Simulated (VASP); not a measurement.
**Al: single-point calculation (part 1 of 2)**

The run: single-point calculation of Al (slab, 20 atoms in the cell). Method and program: Kohn-Sham DFT of a periodic cell, PBE, VASP PAW PBE potentials, recommended, no spin polarisation (VASP 6.6.1).

It belongs to a series of runs on one base structure; here: dynamics from the start.

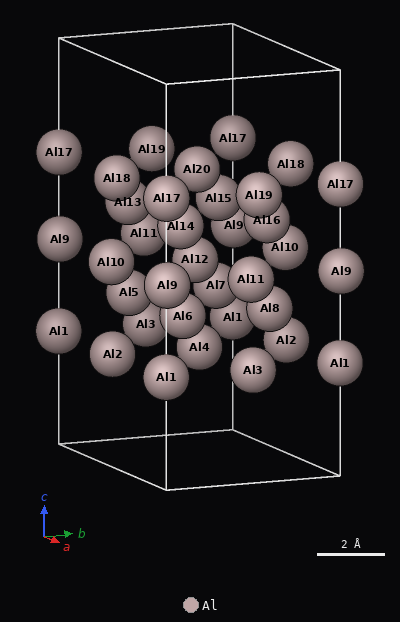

*The input geometry (spheres-only view of the cell of the calculation, with the vacuum cut short, seen slightly off an axis; atoms are numbered from 1 in the order of the input).*

### Key numbers

```csv
quantity,value
outcome,converged
electrons treated,60
free energy,−69.3168 eV
Fermi energy,0.462 eV
gap on the k-point mesh,0.09 eV
largest force (length of the vector),1.078 eV/Å
hardware,"1 thread of AMD EPYC (Zen 3), 192 GiB of memory available, shared host"
wall time,6.4 min
peak memory,0.74 GiB
```

### INCAR
```
ALGO = Fast ; EDIFF = 1E-6
ENCUT = 520 ; GGA = PE
ISIF = 2 ; ISMEAR = -1
LASPH = True ; LCHARG = False
LREAL = Auto ; LWAVE = False
NBANDS = 46 ; NELM = 80
PREC = Accurate ; SIGMA = 0.05
```

### KPOINTS
```
k-points
0
Gamma
  2 3 1
```

### POSCAR
```
Al
1.0
    8.1000000000      0.0000000000      0.0000000000
    0.0000000000      5.7275650000      0.0000000000
    0.0000000000      0.0000000000     18.7275650000
Al
20
Direct
    0.0000000000      0.0000000000      0.0533972249
    0.5000000000      0.0000000000      0.0533972249
    0.0000000000      0.5000030554      0.0533972249
    0.5000000000      0.5000030554      0.0533972249
    0.2500000000      0.2500015277      0.1298567112
    0.7500000000      0.2500015277      0.1298567112
    0.2500000000      0.7500045831      0.1298567112
    0.7500000000      0.7500045831      0.1298567112
    0.0093950617      0.0006634582      0.2051200997
    0.5045308642     -0.0087820915      0.2057555267
   -0.0014074074      0.4894051835      0.2027279040
    0.4956419753      0.4784930420      0.1971959515
    0.2434938272      0.2485523953      0.2785306045
    0.7434567901      0.2421447858      0.2769126686
    0.2469506173      0.7661370932      0.2731588437
    0.7465308642      0.7364560682      0.2754442449
   -0.0102592593      0.0087471727      0.3461368309
    0.5141728395      0.0163769420      0.3431839644
    0.0169259259      0.5246557656      0.3417475790
    0.4896543210      0.4929145283      0.3447004456
```

Run as:
```bash
cat potpaw_PBE.64/Al/POTCAR > POTCAR
mpirun -np 1 vasp_std > vasp.out
```

### OSZICAR
```
N       E                     dE             d eps       ncg     rms          rms(c)
DAV:   1     0.193316409341E+03    0.19332E+03   -0.18012E+04   368   0.927E+02
DAV:   2    -0.589064722648E+02   -0.25222E+03   -0.24116E+03   496   0.157E+02
DAV:   3    -0.732386792992E+02   -0.14332E+02   -0.13920E+02   450   0.362E+01
DAV:   4    -0.739071402679E+02   -0.66846E+00   -0.66654E+00   624   0.882E+00
DAV:   5    -0.739182181893E+02   -0.11078E-01   -0.11075E-01   552   0.128E+00    0.714E+00
RMM:   6    -0.697682956370E+02    0.41499E+01   -0.96975E+00   395   0.382E+00    0.361E+00
RMM:   7    -0.694192150294E+02    0.34908E+00   -0.23207E+00   420   0.278E+00    0.167E+00
RMM:   8    -0.693715758946E+02    0.47639E-01   -0.38096E-01   473   0.152E+00    0.974E-01
RMM:   9    -0.693188591430E+02    0.52717E-01   -0.14044E-01   443   0.101E+00    0.402E-01
RMM:  10    -0.693155794715E+02    0.32797E-02   -0.39024E-02   490   0.581E-01    0.190E-01
RMM:  11    -0.693148954582E+02    0.68401E-03   -0.96640E-03   500   0.298E-01    0.975E-02
RMM:  12    -0.693131689345E+02    0.17265E-02   -0.54347E-03   457   0.194E-01    0.432E-02
RMM:  13    -0.693134989322E+02   -0.33000E-03   -0.20526E-03   529   0.115E-01    0.327E-02
RMM:  14    -0.693144391204E+02   -0.94019E-03   -0.40638E-04   451   0.652E-02    0.213E-02
RMM:  15    -0.693151024633E+02   -0.66334E-03   -0.29410E-04   456   0.469E-02    0.135E-02
RMM:  16    -0.693161693872E+02   -0.10669E-02   -0.16231E-04   471   0.321E-02    0.922E-03
RMM:  17    -0.693165290621E+02   -0.35967E-03   -0.38919E-05   437   0.181E-02    0.715E-03
RMM:  18    -0.693167235538E+02   -0.19449E-03   -0.33421E-05   447   0.139E-02    0.568E-03
RMM:  19    -0.693167898675E+02   -0.66314E-04   -0.10430E-05   396   0.894E-03    0.218E-03
RMM:  20    -0.693167965443E+02   -0.66768E-05   -0.20087E-06   345   0.566E-03    0.212E-03
RMM:  21    -0.693167968270E+02   -0.28274E-06   -0.48730E-07   292   0.351E-03
   1 F= -.69316797E+02 E0= -.69282482E+02  d E =-.686297E-01
```

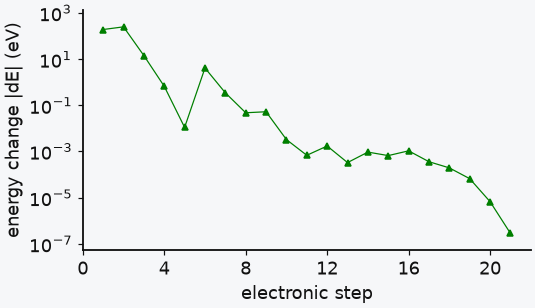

*Convergence of the self-consistent field: energy change |dE| against the electronic step.*

It takes 21 electronic steps. The density is held fixed in the first few steps, and dE rises again when its update begins.

### Parts of OUTCAR
```
EDIFF = 1E-6
   ENCUT = 520
   GGA = PE
   ISIF = 2
   ISMEAR = -1
   LASPH = True
   LREAL = Auto
   NELM = 80
   PREC = Accurate

 ion  position               nearest neighbor table
   1  0.000  0.000  0.053-   9 2.84   3 2.86   8 2.86   7 2.86   6 2.86   5 2.86   3 2.86
   2  0.500  0.000  0.053-  10 2.85   4 2.86   8 2.86   7 2.86   6 2.86   5 2.86   4 2.86
   3  0.000  0.500  0.053-  11 2.80   1 2.86   6 2.86   7 2.86   8 2.86   5 2.86   1 2.86
   4  0.500  0.500  0.053-  12 2.70   2 2.86   6 2.86   7 2.86   8 2.86   5 2.86   2 2.86
   5  0.250  0.250  0.130-  12 2.69  13 2.78   9 2.80  11 2.81   7 2.86   2 2.86   3 2.86   4 2.86
                             1 2.86   7 2.86  10 2.91
   6  0.750  0.250  0.130-  12 2.75  14 2.75  11 2.79  10 2.86   8 2.86   2 2.86   3 2.86   4 2.86
                             1 2.86   8 2.86   9 2.91
   7  0.250  0.750  0.130-  15 2.69   9 2.80  12 2.82  10 2.86   5 2.86   2 2.86   1 2.86   4 2.86
                             3 2.86   5 2.86  11 2.87
   8  0.750  0.750  0.130-  16 2.73  10 2.81  11 2.85   6 2.86   1 2.86   2 2.86   3 2.86   4 2.86
                             6 2.86  12 2.87   9 2.91
   9  0.009  0.001  0.205-  17 2.65  15 2.67  13 2.74   5 2.80  11 2.80   7 2.80   1 2.84  14 2.89
                             6 2.91   8 2.91  16 2.93  11 2.93
  10  0.505  0.991  0.206-  18 2.58  14 2.75  15 2.76  16 2.77  12 2.80   8 2.81   2 2.85   6 2.86
                             7 2.86   5 2.91  13 2.92  12 2.94
  11  0.999  0.489  0.203-  19 2.62   6 2.79   3 2.80   9 2.80  13 2.80   5 2.81  16 2.83   8 2.85
                            14 2.86   7 2.87  15 2.88   9 2.93
  12  0.496  0.478  0.197-   5 2.69   4 2.70   6 2.75  20 2.76  10 2.80   7 2.82  14 2.84  13 2.87
                             8 2.87  16 2.91  10 2.94  15 2.97
  13  0.243  0.249  0.279-  19 2.70  20 2.73   9 2.74  15 2.77  17 2.78   5 2.78  11 2.80  18 2.84
                            12 2.87  10 2.92  15 2.97
  14  0.743  0.242  0.277-  18 2.58  17 2.73  10 2.75   6 2.75  20 2.81  16 2.83  12 2.84  11 2.86
                             9 2.89  16 2.90  19 3.00
  15  0.247  0.766  0.273-  19 2.65   9 2.67   7 2.69  10 2.76  13 2.77  20 2.85  17 2.85  11 2.88
                            18 2.91  12 2.97  13 2.97
  16  0.747  0.736  0.275-   8 2.73  10 2.77  18 2.78  19 2.79  20 2.82  14 2.83  11 2.83  17 2.84
                            14 2.90  12 2.91   9 2.93
  17  0.990  0.009  0.346-   9 2.65  14 2.73  13 2.78  19 2.78  16 2.84  15 2.85  19 2.96
  18  0.514  0.016  0.343-  10 2.58  14 2.58  20 2.74  16 2.78  13 2.84  15 2.91  20 3.00
  19  0.017  0.525  0.342-  11 2.62  15 2.65  13 2.70  17 2.78  16 2.79  17 2.96  14 3.00
  20  0.490  0.493  0.345-  13 2.73  18 2.74  12 2.76  14 2.81  16 2.82  15 2.85  18 3.00

  LATTYP: Found a simple orthorhombic cell.
 ALAT       =     5.7275650000
 B/A-ratio  =     1.4142135445
 C/A-ratio  =     3.2697254418

  Lattice vectors:

 A1 = (   0.0000000000,  -5.7275650000,   0.0000000000)
 A2 = (   8.1000000000,   0.0000000000,   0.0000000000)
 A3 = (   0.0000000000,   0.0000000000,  18.7275650000)

Analysis of symmetry for initial positions (statically):
=====================================================================
 Subroutine PRICEL returns:
 Original cell was already a primitive cell.

 Routine SETGRP: Setting up the symmetry group for a
 simple orthorhombic supercell.

 Subroutine GETGRP returns: Found  1 space group operations
 (whereof  1 operations were pure point group operations)
 out of a pool of  8 trial point group operations.

The static configuration has the point symmetry C_1 .

Analysis of symmetry for dynamics (positions and initial velocities):
=====================================================================
 Subroutine PRICEL returns:
 Original cell was already a primitive cell.

 Routine SETGRP: Setting up the symmetry group for a
 simple orthorhombic supercell.

 Subroutine GETGRP returns: Found  1 space group operations
 (whereof  1 operations were pure point group operations)
 out of a pool of  8 trial point group operations.

The dynamic configuration has the point symmetry C_1 .

 Subroutine INISYM returns: Found  1 space group operations
 (whereof  1 operations are pure point group operations),
 and found     1 'primitive' translations

----------------------------------------------------------------------------------------

                                     Primitive cell

  volume of cell :     868.8331

  direct lattice vectors                    reciprocal lattice vectors
     8.100000000  0.000000000  0.000000000     0.123456790  0.000000000  0.000000000
     0.000000000  5.727565000  0.000000000     0.000000000  0.174594265  0.000000000
     0.000000000  0.000000000 18.727565000     0.000000000  0.000000000  0.053397225

  length of vectors
     8.100000000  5.727565000 18.727565000     0.123456790  0.174594265  0.053397225

  position of ions in fractional coordinates (direct lattice)
     0.000000000  0.000000000  0.053397225
     0.500000000  0.000000000  0.053397225
     0.000000000  0.500003055  0.053397225
     0.500000000  0.500003055  0.053397225
     0.250000000  0.250001528  0.129856711
     0.750000000  0.250001528  0.129856711
     0.250000000  0.750004583  0.129856711
     0.750000000  0.750004583  0.129856711
     0.009395062  0.000663458  0.205120100
     0.504530864  0.991217908  0.205755527
     0.998592593  0.489405183  0.202727904
     0.495641975  0.478493042  0.197195951
     0.243493827  0.248552395  0.278530604
     0.743456790  0.242144786  0.276912669
     0.246950617  0.766137093  0.273158844
     0.746530864  0.736456068  0.275444245
     0.989740741  0.008747173  0.346136831
     0.514172839  0.016376942  0.343183964
     0.016925926  0.524655766  0.341747579
     0.489654321  0.492914528  0.344700446

  ion indices of the primitive-cell ions
   primitive index   ion index
                 1           1
                 2           2
                 3           3
                 4           4
                 5           5
                 6           6
                 7           7
                 8           8
                 9           9
                10          10
                11          11
                12          12
                13          13
                14          14
                15          15
                16          16
                17          17
                18          18
                19          19
                20          20

----------------------------------------------------------------------------------------

 KPOINTS: k-points

Automatic generation of k-mesh.
 Grid dimensions read from file:
 generate k-points for:    2    3    1

 Generating k-lattice:

  Cartesian coordinates                     Fractional coordinates (reciprocal lattice)
     0.061728395  0.000000000  0.000000000     0.500000000  0.000000000  0.000000000
     0.000000000  0.058198088  0.000000000     0.000000000  0.333333333  0.000000000
     0.000000000  0.000000000  0.053397225     0.000000000  0.000000000  1.000000000

  Length of vectors
     0.061728395  0.058198088  0.053397225

  Shift w.r.t. Gamma in fractional coordinates (k-lattice)
     0.000000000  0.000000000  0.000000000

 Subroutine IBZKPT returns following result:
 ===========================================

 Found      4 irreducible k-points:

 Following reciprocal coordinates:
            Coordinates               Weight
  0.000000  0.000000  0.000000      1.000000
  0.500000  0.000000  0.000000      1.000000
  0.000000  0.333333  0.000000      2.000000
  0.500000  0.333333  0.000000      2.000000
   k-points           NKPTS =      4   k-points in BZ     NKDIM =      4   number of bands    NBANDS=     46
   number of dos      NEDOS =    301   number of ions     NIONS =     20
   total plane-waves  NPLWV = 403200
   dimension x,y,z NGX =    60 NGY =   48 NGZ =  140
   dimension x,y,z NGXF=   120 NGYF=   96 NGZF=  280
   ions per type =              20
   NGX,Y,Z   is equivalent  to a cutoff of  12.31, 13.93, 12.43 a.u.
   NGXF,Y,Z  is equivalent  to a cutoff of  24.63, 27.86, 24.86 a.u.
 SYSTEM =  unknown system
   PREC   = accura    normal or accurate (medium, high low for compatibility)
   ISTART =      0    job   : 0-new  1-cont  2-samecut
   ICHARG =      2    charge: 1-file 2-atom 10-const
   ISPIN  =      1    spin polarized calculation?
   LNONCOLLINEAR =      F non collinear calculations
   LSORBIT =      F    spin-orbit coupling
   LASPH  =      T    aspherical Exc in radial PAW
   ENCUT  =  520.0 eV  38.22 Ry    6.18 a.u.  15.06 10.65 34.82*2*pi/ulx,y,z
   NELM   =     80;   NELMIN=  2; NELMDL= -5     # of ELM steps
   EDIFF  = 0.1E-05   stopping-criterion for ELM
   LREAL  =      T    real-space projection
   EDIFFG = 0.1E-04   stopping-criterion for IOM
   NSW    =      0    number of steps for IOM
   IBRION =     -1    ionic relax: 0-MD 1-quasi-New 2-CG
   NFREE  =      0    steps in history (QN), initial steepest desc. (CG)
   ISIF   =      2    stress and relaxation
   ISYM   =      2    0-nonsym 1-usesym 2-fastsym
   POTIM  = 0.5000    time-step for ionic-motion
   TEBEG  =    0.0;   TEEND  =   0.0 temperature during run
   PSTRESS=    0.0 pullay stress
   NELECT =      60.0000    total number of electrons
   NUPDOWN=      -1.0000    fix difference up-down
   EMIN   =  10.00;   EMAX   =-10.00  energy-range for DOS
   EFERMI =   0.00;   METHOD = LEGACY
   ISMEAR =    -1;   SIGMA  =   0.05  broadening in eV -4-tet -1-fermi 0-gaus
   EFERMI_NEDOS =   21; number of points for ismear=-14 and -15
   IALGO  =     68    algorithm
   IMIX   =      4    mixing-type and parameters
     AMIX     =   0.40;   BMIX     =  1.00
     AMIX_MAG =   1.60;   BMIX_MAG =  1.00
  volume/ion in A,a.u.               =      43.44       293.16
  Fermi-wavevector in a.u.,A,eV,Ry     =   0.671655  1.269245  6.137872  0.451121
  Thomas-Fermi vector in A             =   1.747540
   LORBIT       =      0    0 simple, 1 ext, 2 COOP (PROOUT), +10 PAW based schemes
   GGA     = PE    functional components
   LHFCALC =     F    Hartree Fock is set to
   AEXX    =    0.0000 exact exchange contribution
   IVDW    =     0    specifies the selected vdW correction
   LEPSILON=     F    determine dielectric tensor
   LRPA    =     F    only Hartree local field effects (RPA)
 non-spin polarized calculation
 RMM-DIIS sequential band-by-band and
  energy-cutoff  :      520.00
  volume of cell :      868.83
```
